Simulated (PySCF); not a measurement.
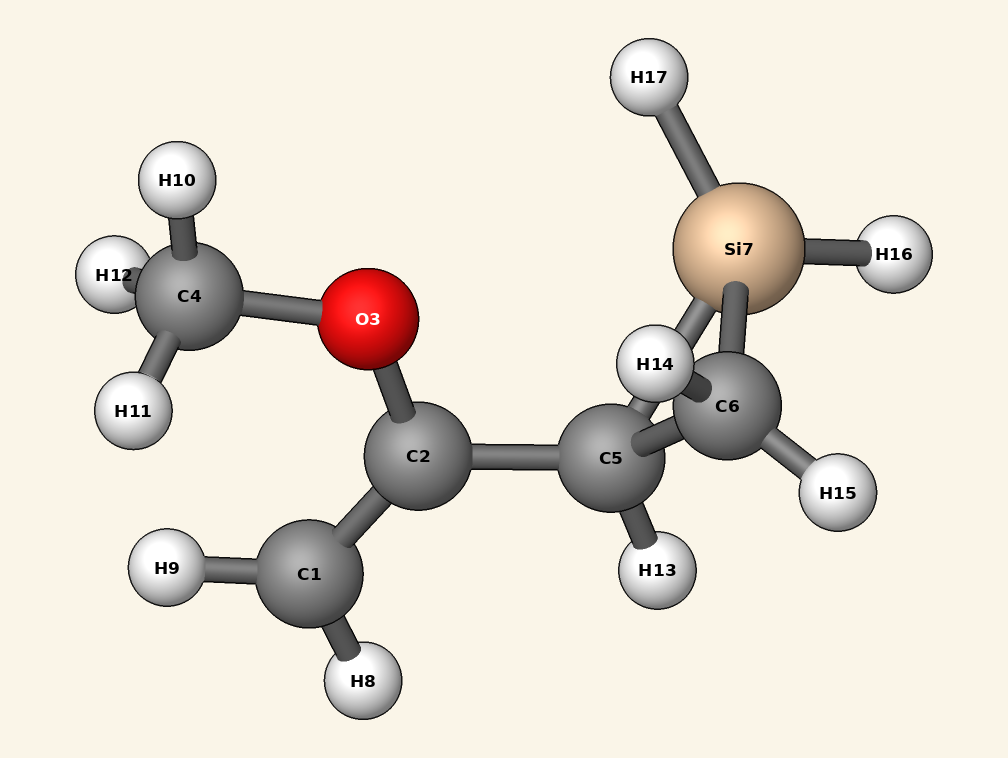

Computed geometry: PBE0-D3(BJ)/def2-SVP optimisation. No frequency run is at hand to confirm it as a minimum. Properties computed with GIAO PBE0/pcSseg-1 NMR shielding, non-relativistic, gas phase (PySCF 2.14.0). Principal shieldings σ11 ≤ σ22 ≤ σ33, span Ω = σ33 − σ11, skew κ = 3(σiso − σ22)/Ω.

Give the shielding tensors of the O atoms.

| atom | σ11 | σ22 | σ33 | σiso | Ω | κ |
| --- | --- | --- | --- | --- | --- | --- |
| O3 | 99.4 | 254.1 | 310.6 | 221.4 | 211.3 | −0.46 |

Shieldings and span in ppm.

The PBE0/pcSseg-1 NMR shielding run behind this (17 atoms in its input) took 40 s of wall time on one thread of Arm Neoverse V1, with a peak memory of 0.98 GiB. The host was shared with other jobs, which can slow a run.
